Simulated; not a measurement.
# Ni5P (element-swapped structure): how the settings move a single-point run, part 2 of 2

Aim: see which settings change the result for Ni5P (element-swapped structure), by how much, and at what cost.

Reference level DFT r2SCAN, plane waves, PAW, scalar-relativistic, no spin polarisation.

## Step 6: Variant: symmetry.detect false, mp_grid.grid [2, 2, 2], tolerance left out

input.yaml

```yaml
crystal:
  lattice:
    - [2.361317, 4.089918, 0.0]
    - [-2.361317, 4.089918, 0.0]
    - [0.0, 0.0, 3.791651]
  atoms:
    - { symbol: P, position: [0.0, 0.0, 0.0] }
    - { symbol: Ni, position: [0.5, 0.5, 0.5] }
    - { symbol: Ni, position: [0.5, 0.0, 0.5] }
    - { symbol: Ni, position: [0.0, 0.5, 0.5] }
    - { symbol: Ni, position: [0.3333, 0.3334, 0.0] }
    - { symbol: Ni, position: [0.6666, 0.6667, 0.0] }
  symmetry: { detect: false }
kpoints:
  mp_grid: { grid: [2, 2, 2], shift: [0, 0, 0] }
magnetization:
  spin_polarized: false
scf:
  occupations: { method: fermi_dirac }
hamiltonian:
  pseudopotentials: { kind: paw }
  xc: r2scan
basis:
  ecutwfc: 500
output:
  forces: true
  stress: true
  eigenvalues: true
```

Command:

```
$ dft run input.yaml --threads 1 --pin off --max-ram 2560MiB --backend cpu --events-out ev --progress --plain --runs-dir out
```

Output:

```text
Warning: RAYON_NUM_THREADS=1 ignored (pool sized by the plan → 1); use --threads N
Engine: dft, aarch64-unknown-linux-gnu
Pseudopotentials: kind: paw
Pseudopotential: P, paw, valence charge 5, recommended cutoff 500 eV (meta_gga), P.paw
Pseudopotential: Ni, paw, valence charge 18, recommended cutoff 500 eV (meta_gga), Ni.paw
Functional definition: r2SCAN
  parameter k0 = 0.174
  parameter k1 = 0.065
  parameter a1 = 4.9479
  exchange = r2scan_x(k0 = k0, k1 = k1, a1 = a1)
  correlation = r2scan_c
Crystal: 6 atoms, lattice volume = 73.236 Å³
Basis set: ecut = 500 eV, 1843 PW (Γ), exchange–correlation on 144×144×120 points (64 copies of the dense FFT grid, shifted against one another)
Bands: 57, of which v1, the nominal top of the filled ones, is band 48 counted from 1 (47 counted from 0)
Symmetry: 1 space group operations
k-points: 8
Non-local potential: P, projectors of the file, l = 0: 2, l = 1: 2, l = 2: 2
Non-local potential: Ni, projectors of the file, l = 0: 3, l = 1: 2, l = 2: 3, l = 3: 1
PAW form: soft (Blöchl's): semilocal exchange-correlation on the pseudo side does not see the compensation charge
PAW frozen core: P, regenerated for the run's functional (the file was generated under x = pbe(κ = 0.804, μ = 0.2195149727645171), c = pbe(β = 0.06672455060314922))
PAW frozen core: Ni, regenerated for the run's functional (the file was generated under x = pbe(κ = 0.804, μ = 0.2195149727645171), c = pbe(β = 0.06672455060314922))
PAW one-centre angular grid: P, 302 points (default); XC on 160 Gauss nodes
PAW one-centre angular grid: Ni, 590 points (default); XC on 160 Gauss nodes
Initial density: superposition of atomic densities (neutral atoms: chi_scale 0, normalization atom), corrected by the library's trained network
Initial wavefunctions: pseudopotential atomic-orbital guess
Functional: x = r2scan, c = r2scan; τ floored in thin density (d = 2e-4 eV/Å³)
SCF iter   1: F=—  HF=-29982.543763 eV  |F-HF|=—  |Δ(HF+E_count)|=         —  Δρ=3.66e-2  dr2=6.96e-1  dr2_τ=1.96e-1  ethr=1.77e-3  ⟨swp⟩=5.6  Hψ=1651  notcnv=0
preconditioner: auto → Resta (q_TF=auto, 2.849 Å⁻¹)  ε∞=24.3  [insulator: Δε(μ)=0.402 eV  Ē_g=6.666 eV  σ=0.100 eV  W_gap=0.71  n_scr=26 (ndim 8)  ℏωp=32.2 eV  f_vac=0.000  D(μ)=5.82/eV (n_scr^D=70)  ε∞_Penn≈24.3]
SCF iter   2: F=—  HF=-29982.900315 eV  |F-HF|=—  |Δ(HF+E_count)|=   3.57e-1  Δρ=7.04e-2  dr2=2.66e0  dr2_τ=1.62e-2  ethr=7.33e-4  ⟨swp⟩=3.0  Hψ=770  notcnv=0  defer=8  recentre
preconditioner: auto → Kerker (q_TF=auto, 2.849 Å⁻¹)  [metal: Δε(μ)=0.094 eV  Ē_g=6.676 eV  σ=0.100 eV  W_gap=0.22  n_scr=26 (ndim 8)  ℏωp=32.2 eV  f_vac=0.000  D(μ)=8.95/eV (n_scr^D=136)]
SCF iter   3: F=—  HF=-29982.810863 eV  |F-HF|=—  |Δ(HF+E_count)|=   8.95e-2  Δρ=3.19e-2  dr2=5.80e-1  dr2_τ=4.53e-3  ethr=7.33e-4  ⟨swp⟩=3.0  Hψ=701  notcnv=0  defer=8
SCF iter   4: F=—  HF=-29982.766320 eV  |F-HF|=—  |Δ(HF+E_count)|=   4.45e-2  Δρ=9.69e-3  dr2=5.40e-2  dr2_τ=8.70e-4  ethr=6.11e-4  ⟨swp⟩=2.0  Hψ=574  notcnv=0  defer=8
SCF iter   5: F=—  HF=-29982.758279 eV  |F-HF|=—  |Δ(HF+E_count)|=   8.04e-3  Δρ=8.84e-3  dr2=4.03e-2  dr2_τ=5.63e-4  ethr=5.69e-5  ⟨swp⟩=2.4  Hψ=816  notcnv=0  defer=8
SCF iter   6: F=—  HF=-29982.755236 eV  |F-HF|=—  |Δ(HF+E_count)|=   3.04e-3  Δρ=4.08e-3  dr2=7.78e-3  dr2_τ=9.45e-5  ethr=4.25e-5  ⟨swp⟩=2.0  Hψ=607  notcnv=0  defer=8
SCF iter   7: F=—  HF=-29982.757280 eV  |F-HF|=—  |Δ(HF+E_count)|=   2.04e-3  Δρ=7.10e-3  dr2=3.01e-2  dr2_τ=1.83e-4  ethr=8.18e-6  ⟨swp⟩=2.0  Hψ=802  notcnv=0  defer=8  recentre
SCF iter   8: F=—  HF=-29982.756340 eV  |F-HF|=—  |Δ(HF+E_count)|=   9.40e-4  Δρ=4.88e-3  dr2=1.59e-2  dr2_τ=7.15e-5  ethr=8.18e-6  ⟨swp⟩=2.1  Hψ=629  notcnv=0  defer=8
SCF iter   9: F=—  HF=-29982.755633 eV  |F-HF|=—  |Δ(HF+E_count)|=   7.07e-4  Δρ=2.40e-3  dr2=3.73e-3  dr2_τ=1.83e-5  ethr=8.18e-6  ⟨swp⟩=1.0  Hψ=488  notcnv=0  defer=8
SCF iter  10: F=—  HF=-29982.755501 eV  |F-HF|=—  |Δ(HF+E_count)|=   1.31e-4  Δρ=1.52e-3  dr2=1.45e-3  dr2_τ=8.92e-6  ethr=3.92e-6  ⟨swp⟩=1.0  Hψ=457  notcnv=0  defer=8
SCF iter  11: F=—  HF=-29982.755448 eV  |F-HF|=—  |Δ(HF+E_count)|=   5.31e-5  Δρ=3.45e-4  dr2=7.56e-5  dr2_τ=1.54e-6  ethr=1.53e-6  ⟨swp⟩=1.0  Hψ=458  notcnv=0  defer=8
SCF iter  12: F=—  HF=-29982.755488 eV  |F-HF|=—  |Δ(HF+E_count)|=   3.97e-5  Δρ=3.82e-4  dr2=8.04e-5  dr2_τ=5.26e-7  ethr=7.96e-8  ⟨swp⟩=2.0  Hψ=635  notcnv=0  defer=8
SCF iter  13: F=—  HF=-29982.755495 eV  |F-HF|=—  |Δ(HF+E_count)|=   6.58e-6  Δρ=4.33e-4  dr2=1.08e-4  dr2_τ=4.51e-7  ethr=7.96e-8  ⟨swp⟩=2.1  Hψ=561  notcnv=0  defer=8
SCF iter  14: F=—  HF=-29982.755492 eV  |F-HF|=—  |Δ(HF+E_count)|=   2.65e-6  Δρ=3.83e-4  dr2=8.06e-5  dr2_τ=3.96e-7  ethr=7.96e-8  ⟨swp⟩=2.0  Hψ=600  notcnv=0  defer=8
SCF iter  15: F=—  HF=-29982.755489 eV  |F-HF|=—  |Δ(HF+E_count)|=   2.98e-6  Δρ=1.21e-4  dr2=7.64e-6  dr2_τ=6.22e-8  ethr=7.96e-8  ⟨swp⟩=1.0  Hψ=448  notcnv=0  defer=8
SCF iter  16: F=—  HF=-29982.755489 eV  |F-HF|=—  |Δ(HF+E_count)|=   6.82e-9  Δρ=3.83e-5  dr2=1.03e-6  dr2_τ=7.55e-9  ethr=8.04e-9  ⟨swp⟩=1.1  Hψ=451  notcnv=0  defer=8
SCF iter  17: F=—  HF=-29982.755489 eV  |F-HF|=—  |Δ(HF+E_count)|=   1.53e-7  Δρ=5.43e-5  dr2=1.69e-6  dr2_τ=7.65e-9  ethr=1.08e-9  ⟨swp⟩=2.0  Hψ=768  notcnv=0  defer=8
SCF iter  18: F=—  HF=-29982.755489 eV  |F-HF|=—  |Δ(HF+E_count)|=   5.57e-8  Δρ=1.41e-5  dr2=1.04e-7  dr2_τ=1.36e-9  ethr=1.08e-9  ⟨swp⟩=1.0  Hψ=448  notcnv=0  defer=8
SCF iter  19: F=-29982.755489 eV  HF=-29982.755489 eV  |F-HF|=7.10e-8  |Δ(HF+E_count)|=   1.19e-8  Δρ=1.25e-5  dr2=8.90e-8  dr2_τ=7.62e-10  ethr=1.05e-10  ⟨swp⟩=8.5  Hψ=1953  notcnv=0
SCF 1 converged in 19 iterations: F = -29982.755489 eV  dr2 = 8.90e-8
SCF converged after 19 iterations
Free energy (F): -29982.755489 eV
Harris-Foulkes:  -29982.755489 eV  (|F-HF|=7.10e-8)
Internal energy: -29982.518796 eV  (E = F + TS)
E sigma→0 (E₀):  -29982.637142 eV
Entropy (-TS):   -0.236693 eV (-39.449 meV/atom)
Fermi energy:    15.375993 eV
--- Per-component energies (eV) ---
  E_band       = -1733.705657
  E_kinetic    = 1483.545677
  E_local      = -21449.659924  (includes V_loc(G=0)·N_el)
  E_nonlocal   = 3247.654568
  E_hartree    = 9207.621508
  E_xc         = -449.312010
  E_vxc        = -646.136982  (∫ρ·V_xc dr)
  E_paw        = -8807.252677  (= ΣΔE_a)
  E_vpaw       = -2830.793706  (= ΣTr[D̂ρ^β])
  E_aug_tail   = 0.001163  (compensation charges beyond the density's cutoff)
  E_vtau       = 46.440098  (kinetic-family band-sum trace: ∫τ·v_τ [+ j·A + Jᵃ·Aᵃ] dr)
  E_ewald      = -13213.525915
  E_core_change = -1.591185  (= ΣΔE_core)
  E_smearing   = -0.236693  (= −TS)
  E_closure    = 0.000000  (closes the sum)
  Σ components = -29982.755489   (vs F -29982.755489, Δ=0.00e0)
--- Forces (eV/Å), atoms counted from 1 ---
  atom   1  P      0.00045027     0.00000009     0.00000003
  atom   2  Ni     0.00031451    -0.00001394     0.00000001
  atom   3  Ni    -0.00115039     0.00084601     0.00000021
  atom   4  Ni    -0.00112594    -0.00083167    -0.00000001
  atom   5  Ni     0.00074806    -0.00094224     0.00000039
  atom   6  Ni     0.00076277     0.00094222    -0.00000002
  max |Σ_I F_I| component: 7.21e-7 eV/Å
--- Stress (GPa, compression-positive) ---
       -9.263221       0.000014       0.000000
        0.000014      -9.255609      -0.000000
        0.000000      -0.000000      17.033304
  P = ⅓ Tr σ = -0.4952 GPa (-4.952 kbar)
--- Band table (eV; the first three rows and the last of 8) ---
  k-point 0: bands = ["-91.5363", "-91.4959", "-91.4959", "-91.3299", "-91.3295", "-50.8434", "-50.6201", "-50.6201", "-50.5534", "-50.3909", "-50.3908", "-50.3014", "-50.2590", "-50.2590", "-50.2577", "-50.2577", "-50.2183", "-50.2182", "-50.1743", "-50.1697", "3.0801", "8.6739", "10.9973", "10.9976", "11.6165", "11.7498", "11.8023", "11.8023", "11.8442", "11.8445", "12.0695", "12.0697", "12.2019", "13.1348", "13.1352", "13.2876", "13.6329", "13.9788", "13.9791", "14.1812", "14.3227", "14.3227", "14.3825", "14.7269", "14.7271", "15.5112", "15.5362", "15.5365", "15.6609", "15.6612", "17.1021", "18.5950", "18.5953", "20.1498", "21.2085", "23.0900", "23.0902"]
  k-point 1: bands = ["-91.5311", "-91.4959", "-91.4959", "-91.3348", "-91.3299", "-50.8821", "-50.6115", "-50.6115", "-50.4491", "-50.4490", "-50.4235", "-50.3075", "-50.2612", "-50.2558", "-50.2558", "-50.2291", "-50.2291", "-50.2003", "-50.2003", "-50.1696", "4.0877", "8.1343", "10.3724", "10.5312", "10.5315", "10.7694", "11.2981", "11.2982", "12.6437", "12.6442", "13.1588", "13.2718", "13.2921", "13.2922", "13.4466", "13.4471", "13.7099", "13.7101", "13.8239", "14.3364", "14.3560", "14.3560", "14.7658", "14.7658", "15.0166", "15.5115", "15.5524", "15.5526", "16.1583", "16.5281", "16.5283", "17.4416", "17.7582", "17.7588", "18.9212", "18.9215", "23.6073"]
  k-point 2: bands = ["-91.5231", "-91.5096", "-91.4959", "-91.3295", "-91.3294", "-50.7672", "-50.6842", "-50.6094", "-50.5148", "-50.4673", "-50.3909", "-50.2780", "-50.2695", "-50.2381", "-50.2368", "-50.2325", "-50.2286", "-50.2203", "-50.2011", "-50.1975", "3.9305", "7.4246", "10.2537", "10.5757", "10.6189", "11.4119", "11.7390", "12.0729", "12.2014", "12.2158", "12.3635", "12.3804", "12.4226", "12.9971", "13.3199", "13.8676", "13.9513", "14.1246", "14.1569", "14.2301", "14.2977", "14.2998", "14.3116", "14.3177", "14.3826", "14.4680", "15.0484", "15.5294", "15.6038", "16.0721", "18.7605", "18.8827", "19.6476", "21.6743", "22.1702", "22.6684", "23.5161"]
  k-point 7: bands = ["-91.5193", "-91.5076", "-91.4959", "-91.3332", "-91.3316", "-50.7955", "-50.6991", "-50.6012", "-50.4495", "-50.4408", "-50.4316", "-50.2856", "-50.2800", "-50.2594", "-50.2371", "-50.2272", "-50.2180", "-50.2117", "-50.2017", "-50.1991", "4.5360", "9.3800", "9.9068", "10.0660", "10.7499", "11.0940", "11.5444", "12.0388", "12.1203", "12.3658", "12.5028", "12.6936", "12.7369", "12.9079", "13.2374", "13.2791", "13.2908", "13.4448", "13.7614", "13.8401", "14.2277", "14.2825", "14.4483", "14.7241", "14.8115", "14.9239", "14.9329", "14.9449", "15.1515", "15.5245", "15.8092", "17.2671", "19.6670", "20.4859", "22.8789", "23.5141", "24.6415"]
```

It took 18 s on 1 thread of Arm Neoverse V1, shared host; peak memory 0.5 GiB.

Changing the use of symmetry and k-point mesh moves the energy by -21.2 meV/atom, and the pressure goes from -1.9 to -0.5 GPa. Sampling errors of the energy have no fixed sign. Of the settings changed, the mesh is the one that moves energies this far. The variant is not converged in its settings.

## Step 7: Side by side

This closing draws on all 2 parts.

```
                                                                          run     ending        energy change  pressure (GPa)  gap (eV)  force (eV/Å)  cycles  time
                                                                    reference  converged                    0            -1.9      0.00          0.00      13  16 s
             1: occupations.method methfessel_paxton, occupations.width 0.005  converged  +0.7 meV/atom (σ→0)            -2.3      0.00          0.00      14  19 s
2: occupations.method cold, occupations.width 0.025, scf.algorithm direct_min  converged  +0.6 meV/atom (σ→0)            -2.4      0.00          0.00      14  85 s
                                  3: ecutwfc 44.1 Ry, spin_polarized left out  converged        -1.6 meV/atom            -1.9      0.00          0.00      13  19 s
         4: symmetry.detect false, mp_grid.grid [2, 2, 2], tolerance left out  converged       -21.2 meV/atom            -0.5      0.00          0.00      19  18 s
```

Times don't compare one to one where runs were asked for different outputs or read a saved state (see the inputs); cycles may leave out searches for a lower state.

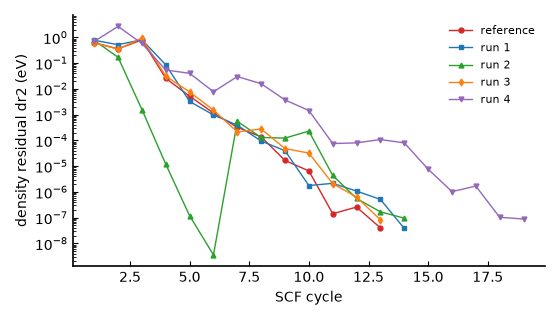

Residual by cycle in the longest SCF loop of each run; runs are numbered as in the table.

The reference leaves spin out although Ni can carry a moment, so its state need not be the lowest.

The reference is no final answer either: its mesh is coarse for a cell with so small a gap or none; the structure is made up and not relaxed.
